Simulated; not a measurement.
# A CdS well between MgSe barriers: predicting the first resolved resonance of electrons

Set-up. Plane waves with PAW datasets, LDA. Leads and well are CdS (zinc blende 001), and the two barriers 4 planes of MgSe (zinc blende 001) each, on a net of side 4.243 Å with joins as laid. T(E) is solved on steps of 12.5 meV at the wavevector of the lead's conduction edge. E₁ is the first peak that stands 70 % over the least T within 0.2 eV on each side, counted from the lead's edge (half a step before its first open grid energy); L is the number of planes times their mean spacing in the bulk crystal.

The runs shown:

```
planes in the well  L (Å)  E₁ (eV)  height of the peak
                 8   10.7    0.544                1.00
                18   24.2    0.231                0.98
```

**Question.** A further well has 12 planes, L = 16.1 Å. Take E₁ = A / (L + δ)², the law of a box with a free offset δ in its width, fit A and δ, and predict E₁.

Working: Take u = 1/√E₁: 1.356 and 2.081 eV^−½. The line through the two points has the slope (2.081 − 1.356) / (24.2 − 10.7) = 0.0537 and reaches u = 0 at L = −14.6 Å, so δ = 14.6 Å. At L = 16.1 Å, u = 0.0537 × (16.1 + 14.6) = 1.646, and E₁ = 1/u² = 0.369 eV.

**The withheld run.** The run gave E₁ = 0.369 eV, so the prediction misses by 0 meV, about a grid step or less. With A = π²ħ²/2m = 37.6 eV Å² / m, the slope means m = 37.6 × 0.0537² = 0.11 mₑ along the normal. δ stands for the tails in finite walls, phase shifts and any departure from a parabola together.

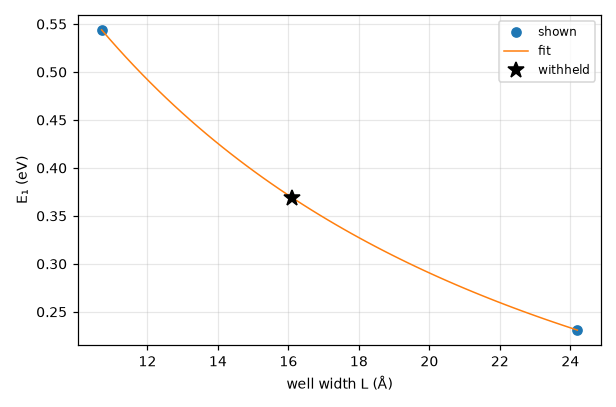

Fit and withheld run.

Caveats: Semilocal functionals make gaps too small, often by an eV or more, which enters masses and offsets. Heights are maxima on the energy grid, and narrower levels, such as those of heavy bands, can be missed. No spin-orbit coupling. Series are chosen for lead steps under 40 meV (30 for wells), a barrier that blocks and a steady trend in the rows shown; the data set holds 516 series of this kind, and not all pass.

Wall times in the study that this comes from, which may hold more runs than are used here (LDA, cutoff 420 eV), all on 4 threads of Arm Neoverse V2, shared host:

| run | formula | atoms | k-mesh | wall time |
| --- | --- | --- | --- | --- |
| cell relaxation | MgSe | 4 | 6×6×4 | 5.5 s |
| SCF and bands | MgSe | 4 | 6×6×4 | 6.8 s |
| cell relaxation | CdS | 4 | 6×6×4 | 6.3 s |
| SCF and bands | CdS | 4 | 6×6×4 | 6.1 s |
| SCF and transmission | Mg2Cd5Se2S5 | 28 | 6×6×1 | 84 s |
| SCF, transmission and DOS | Mg2Cd5Se2S5 | 28 | 6×6×1 | 94 s |
| SCF and transmission | MgCd3SeS3 | 32 | 6×6×1 | 2 min |
| SCF and transmission | Mg4Cd15Se4S15 | 38 | 6×6×1 | 3.9 min |

[Logs are printed without paths, hosts, clocks, repeated set-up lines and the standing remarks that a program may print on its own settings, such as how far it seeks lower states.]
